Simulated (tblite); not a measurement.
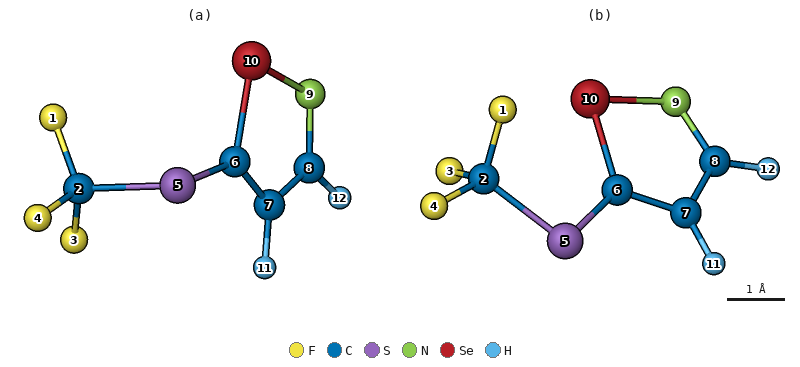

The structure of C$_{4}$H$_{2}$F$_{3}$NSSe before (left) and after (right) a relaxation, at one scale.

A ball-and-stick model, seen at a tilt.

All numbers below come from GFN2-xTB geometry optimisation, gas phase in tblite 0.8.0. 

> What changed between the two?

The atom that moves furthest after the best rigid fit is Se10 (1.54 Å). By element the largest moves are Se 1.54 Å, F 1.30 Å, S 1.14 Å, H 0.97 Å, N 0.67 Å, C 0.67 Å. Near-neighbour distances that change, for instance: N9–Se10 1.934 → 1.766 Å, C2–F4 1.388 → 1.322 Å, C7–C8 1.345 → 1.409 Å, F1–C2 1.387 → 1.336 Å. Among the angles between lasting bonds that change: S5–C6–Se10 115.7° → 127.0°, C2–S5–C6 109.6° → 98.3°, S5–C6–C7 131.8° → 123.5°. Among other motions, torsion angles change about S5–C6 by about 90°. After 113 geometry steps the energy has fallen by 91.2 kJ/mol. The run took 6 s on 1 thread of Intel(R) Xeon(R) Processor @ 2.50GHz, with other jobs on the host.
